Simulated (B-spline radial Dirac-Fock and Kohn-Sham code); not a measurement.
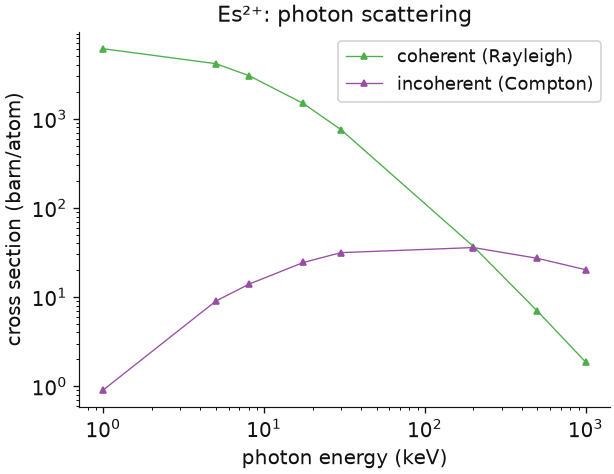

Coherent and incoherent photon scattering cross sections against photon energy, computed at the marked points and joined by straight lines. System: einsteinium in charge state +2 (Es²⁺), configuration [Rn] 5f11, inside a Watson sphere of charge −2 and radius 1.6 Å that stands in for a crystal. Level of theory: Thomson × f² and Klein–Nishina × S on Dirac–Fock densities, without anomalous dispersion; calculated with a B-spline radial atomic code.

> Where does Compton scattering overtake Rayleigh scattering?

Between 200 keV and 500 keV.

> What are the two cross sections at 17.48 keV?

Coherent 1480 b, incoherent 24.4 b.
